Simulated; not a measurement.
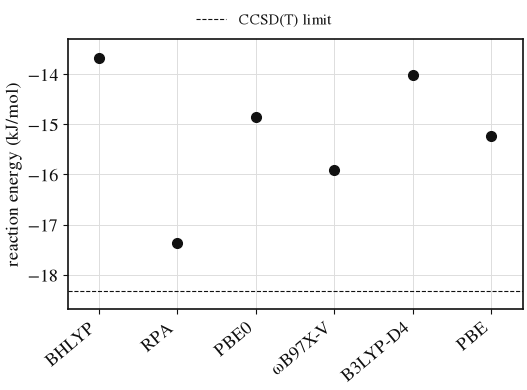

Electronic reaction energy of C₂H₅AlF₂O (CC[O][Al]([F])[F]) + C₂H₆O (CCO) → C₄H₁₀O (CCOCC) + AlHOF₂ ([OH][Al]([F])[F]) (SMILES in brackets) at several levels (functionals in def2-TZVPP unless a basis is named), isolated molecules at PBE0-D4 triple-zeta geometries, minima by their frequencies, no zero-point or thermal terms. The line is frozen-core CCSD(T) at the basis limit (MP2 extrapolated from triple and quadruple zeta, plus CCSD(T) less MP2 in a smaller set). RPA holds a correlation term that converges slowly with the basis, so part of the distance to the limit is basis error. No dispersion term is added to BHLYP, PBE0 and PBE.

Which level comes closest to the line (CCSD(T) limit), and which misses most?

Closest RPA (−17.4 kJ/mol), against −18.3 kJ/mol; farthest BHLYP (−13.7 kJ/mol).

What do zero-point energy and temperature add?

Zero-point change −1.3 kJ/mol; at 298.15 K and 1 bar the CCSD(T) limit plus thermal terms gives an enthalpy of reaction of −20.6 and a free energy of −16.5 kJ/mol (harmonic PBE0-D4 modes, ideal gas).

Note: one conformer of each flexible molecule.
